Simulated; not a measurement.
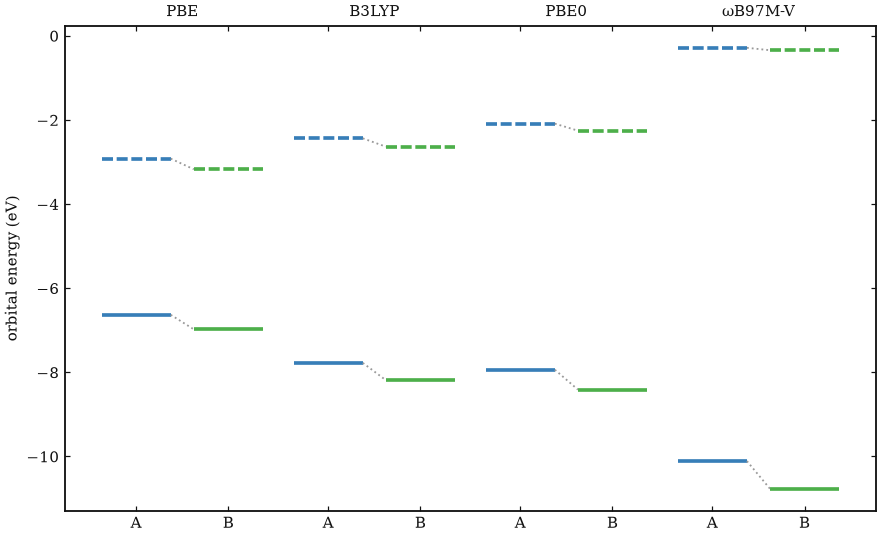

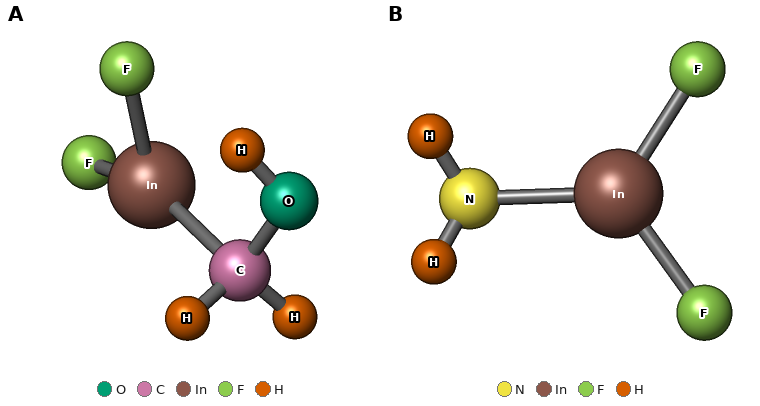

One change: A, CH₃F₂InO (SMILES O[CH2][In]([F])[F]), becomes B, InNH₂F₂ (SMILES [NH2][In]([F])[F]). CH₃O (bound through C) on In is replaced by NH₂. HOMO (solid) and LUMO (dashed) computed in def2-TZVPP at PBE0-D4/def2-TZVP geometries, both minima by their frequencies, gas phase.

> What does the change do to HOMO and LUMO?

PBE: the HOMO falls by 0.34 eV, the LUMO falls by 0.25 eV, and the separation goes from 3.71 to 3.80 eV. B3LYP: the HOMO falls by 0.41 eV, the LUMO falls by 0.20 eV, and the separation goes from 5.34 to 5.55 eV. PBE0: the HOMO falls by 0.47 eV, the LUMO falls by 0.17 eV, and the separation goes from 5.85 to 6.16 eV. ωB97M-V: the HOMO falls by 0.66 eV, the LUMO falls by 0.06 eV, and the separation goes from 9.83 to 10.43 eV.

> Do the functionals agree on the effect?

They agree on the direction for both levels; the HOMO shift lies between −0.66 and −0.34 eV and the LUMO shift between −0.25 and −0.06 eV, while the separations themselves differ by up to 6.6 eV between functionals.

Caveats: core potentials past krypton; spin-orbit coupling is left out, and with In it can shift these values; one conformer of each flexible molecule.
